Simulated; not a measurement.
AlH3O3 and related structures: several calculations on one system

**1. Relaxation**

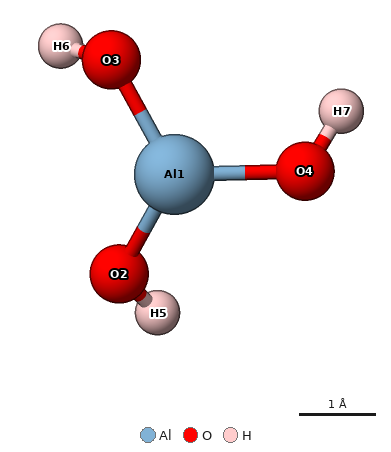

This is the input geometry for a relaxation of AlH3O3. Style: ball-and-stick. Shown at a tilt.

All numbers below come from RKS PBE0-D4/def2-TZVP.

The input:
```yaml
crystal:
  periodic: [false, false, false]
  atoms:
    - {symbol: Al, position_ang: [0.134378, -0.509450, 0.002412]}
    - {symbol: O, position_ang: [1.226735, -0.514813, -1.329922]}
    - {symbol: O, position_ang: [0.811260, -0.615735, 1.583116]}
    - {symbol: O, position_ang: [-1.420890, -1.208705, -0.242939]}
    - {symbol: H, position_ang: [1.095886, -1.112381, -2.062792]}
    - {symbol: H, position_ang: [1.701324, -0.937179, 1.709100]}
    - {symbol: H, position_ang: [-1.762796, -1.859242, 0.366350]}
basis:
  gaussian: {orbitals: def2-TZVP}
hamiltonian: {xc: pbe0, dispersion: d4}
relax: {f_tol: 0.005, max_steps: 200}
```

Run as
```bash
dft run in.yaml --threads 8 --pin off --events-out ev --progress --plain --max-ram 19148MiB
```

> What does the optimiser find from here?

Al1 moves most after the best rigid fit: 0.47 Å. Largest moves by element: Al 0.47 Å, H 0.38 Å, O 0.20 Å. Some distances before and after: Al1–O2 1.723 → 1.689 Å. Bond angles that change, for instance: O2–Al1–O3 117.4° → 120.0°. The energy falls by 10.00 kcal/mol in 6 geometry steps. Largest force component: 1.9 eV/Å at the start, 0.0017 eV/Å at the end. Cost: 14 s on 8 threads of Intel Xeon @ 2.50GHz, with other jobs on the host.

Final geometry:

```xyz
7

Al    0.2551   -0.9653    0.0036
O     1.3022   -0.6934   -1.2933
O     0.8167   -0.8113    1.5889
O    -1.3535   -1.3913   -0.2848
H     1.0218   -0.7708   -2.2034
H     1.7192   -0.5722    1.7920
H    -1.9756   -1.5532    0.4222
```

The end point in the same view:

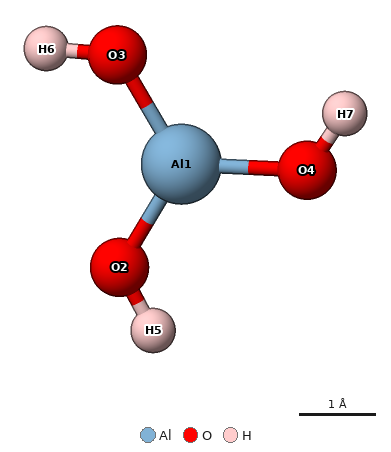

**2. Relaxation**

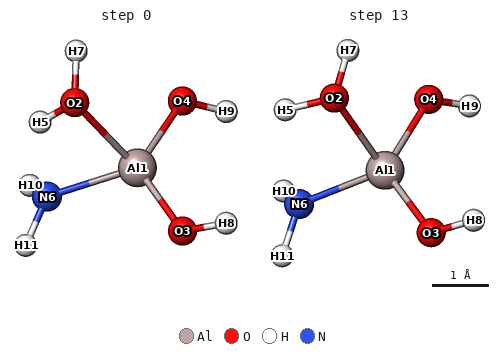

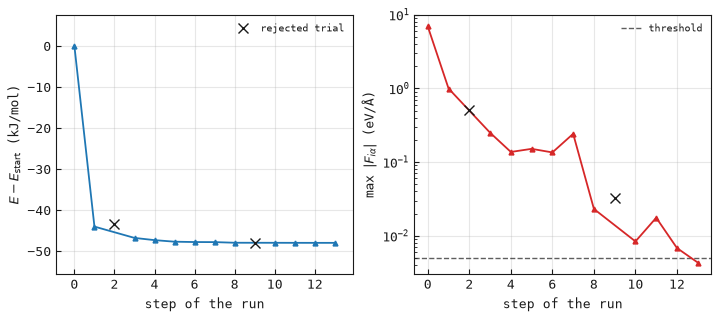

First and last geometry of a relaxation of AlNH6O3 (started from a transition state, displaced along its imaginary mode), with the history of the run. The picture is a ball-and-stick view, seen face on.

Theory: RKS PBE0-D4/def2-TZVP.

Input
```yaml
crystal:
  periodic: [false, false, false]
  atoms:
    - {symbol: Al, position_ang: [-0.055078, -0.289908, 0.368674]}
    - {symbol: O, position_ang: [1.046270, 0.011542, -1.279738]}
    - {symbol: O, position_ang: [0.952553, -0.567008, 1.715913]}
    - {symbol: O, position_ang: [-1.140480, -1.476867, -0.247799]}
    - {symbol: H, position_ang: [0.635365, 0.783422, -1.245755]}
    - {symbol: N, position_ang: [-0.453600, 1.457719, 0.063787]}
    - {symbol: H, position_ang: [0.710560, -0.429765, -2.072494]}
    - {symbol: H, position_ang: [1.386614, -1.384265, 1.946982]}
    - {symbol: H, position_ang: [-1.658361, -2.027403, 0.330841]}
    - {symbol: H, position_ang: [-1.377752, 1.740217, -0.215861]}
    - {symbol: H, position_ang: [-0.046091, 2.182416, 0.635551]}
basis:
  gaussian: {orbitals: def2-TZVP}
hamiltonian: {xc: pbe0, dispersion: d4}
relax: {f_tol: 0.005, max_steps: 200}
```

Run as
```bash
dft run in.yaml --threads 8 --pin off --events-out ev --progress --plain --max-ram 19148MiB
```

> Did the run converge, and what did it change?

It converged. Over 11 accepted moves (13 points after the start) the energy falls by 47.9 kJ/mol. The largest force component goes from 6.9 to 0.0043 eV/Å. The line search rejected the trial steps at points 2, 9 of the run, counted from 0. H7 moves most after the best rigid fit: 0.37 Å. By element the largest moves are H 0.37 Å, O 0.17 Å, N 0.16 Å, Al 0.09 Å. Near-neighbour distances that change, for instance: O2–H5 0.875 → 0.974 Å, Al1–O2 2.005 → 1.983 Å, Al1–N6 1.818 → 1.809 Å. Bond angles that change, for instance: Al1–O2–H5 81.0° → 94.9°, O2–Al1–N6 80.7° → 92.5°, Al1–O2–H7 114.5° → 104.9°. The run took 62 s on 8 threads of Intel Xeon @ 2.50GHz, with other jobs on the host.

**3. Reaction**

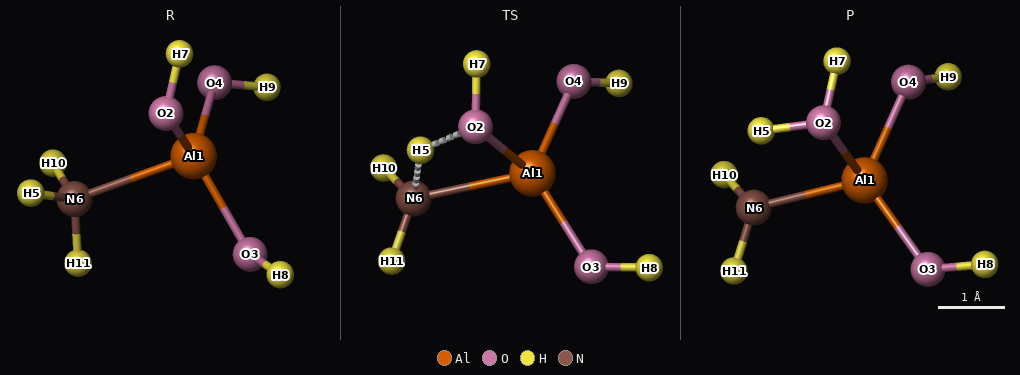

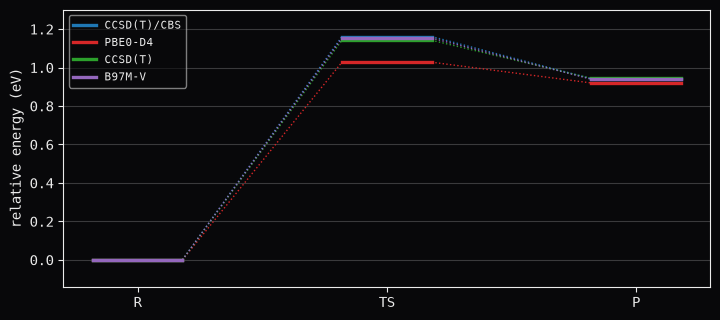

A reaction step of AlNH$_{6}$O$_{3}$, with its energy diagram. The picture is a ball-and-stick view, seen face on. Dashed sticks mark bonds that form or break.

Stationary points at PBE0-D4/def2-TZVP, single-point energies with CCSD(T)/CBS, PBE0-D4, CCSD(T), B97M-V (def2-TZVPP where no basis is named). The energies are electronic, without zero-point or thermal terms, and both ends are the minima reached downhill from the saddle, with any fragments still in contact. CCSD(T)/CBS stands for a frozen-core estimate: MP2 correlation extrapolated from def2-TZVPP and def2-QZVPP, CCSD(T) minus MP2 from the smaller set.

What happens, and what does it cost?

From R over the saddle to P, a bond forms: O2–H5 (2.75 → 1.13 → 0.97 Å). A bond breaks: H5–N6 (1.01 → 1.45 → 2.30 Å). Bonds that stay but change much: Al1–O2 (1.72 → 1.90 → 1.98 Å). The saddle has one imaginary mode, 747i cm⁻¹. With CCSD(T)/CBS the barrier is 1.16 eV from R and 0.22 eV from P, and P lies 0.94 eV above R.

| level | barrier from R (eV) | barrier from P (eV) | P less R (eV) |
| --- | --- | --- | --- |
| CCSD(T)/CBS | 1.16 | 0.22 | 0.94 |
| PBE0-D4 | 1.03 | 0.11 | 0.92 |
| CCSD(T) | 1.14 | 0.20 | 0.94 |
| B97M-V | 1.15 | 0.21 | 0.94 |

Against CCSD(T)/CBS, B97M-V comes closest on the barrier from R (−0.01 eV) and PBE0-D4 misses most (−0.13 eV).
